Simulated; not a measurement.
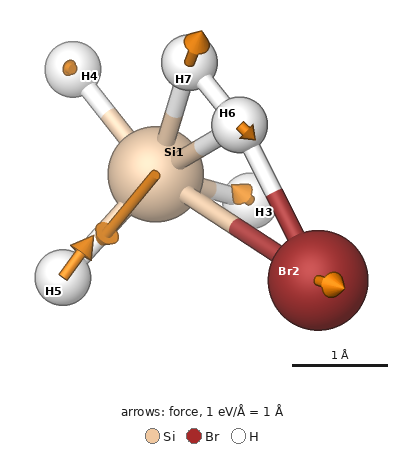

Starting geometry of SiH$_{5}$Br with the computed forces as orange arrows. A ball-and-stick model, seen from a free direction.

The calculation used RKS PBE0-D4/def2-SVP.

Input file:
```yaml
crystal:
  periodic: [false, false, false]
  atoms:
    - {symbol: Si, position_ang: [-0.452934, -0.212390, 0.164662]}
    - {symbol: Br, position_ang: [1.268239, 0.168576, -1.751851]}
    - {symbol: H, position_ang: [-1.475177, 0.350423, -0.778406]}
    - {symbol: H, position_ang: [-1.044172, -0.045104, 1.538468]}
    - {symbol: H, position_ang: [-0.110431, -1.685655, 0.082672]}
    - {symbol: H, position_ang: [1.068546, 0.722911, -0.009350]}
    - {symbol: H, position_ang: [0.618734, 0.818608, 0.809103]}
basis:
  gaussian: {orbitals: def2-SVP}
hamiltonian: {xc: pbe0, dispersion: d4}
saddle:
  f_tol: 0.02
  max_steps: 40
  mode_guess:
    - [-0.1089, 0.0006, 0.4249]
    - [0.3020, 0.2111, 0.0042]
    - [0.1640, 0.1049, 0.0495]
    - [-0.3072, -0.0232, 0.2427]
    - [0.1056, 0.1012, 0.0112]
    - [-0.0423, -0.1650, -0.5823]
    - [-0.1132, -0.2296, -0.1503]
```

Run as
```bash
dft run in.yaml --threads 2 --pin off --events-out ev --progress --plain --max-ram 4352MiB
```

**What follows when this structure is relaxed?**

It isn't relaxed: the largest force vector, on Si1, is 1.34 eV/Å. The final displacements have little in common with the starting forces (cosine between the two patterns 0.21). The energy falls by 0.061 eV in 15 geometry steps. The largest force component goes from 0.95 to 0.003 eV/Å. The forces were under the threshold at step 6 (counted from 0), but the run went on from there. The atom that moves furthest after the best rigid fit is Br2 (0.19 Å). By element the largest moves are Br 0.19 Å, H 0.18 Å, Si 0.06 Å. Near-neighbour distances that change, for instance: Si1–H7 1.621 → 1.729 Å, Si1–Br2 2.604 → 2.676 Å, Si1–H6 1.794 → 1.841 Å, Br2–H6 1.839 → 1.876 Å. Bond angles that change, for instance: H3–Si1–H7 117.5° → 105.2°, H5–Si1–H7 119.4° → 129.3°, Br2–Si1–H4 156.2° → 151.5°.

Timing: the run behind this (7 atoms in its input) took 60 s of wall time on 2 threads (processor not recorded). The program was a development build.
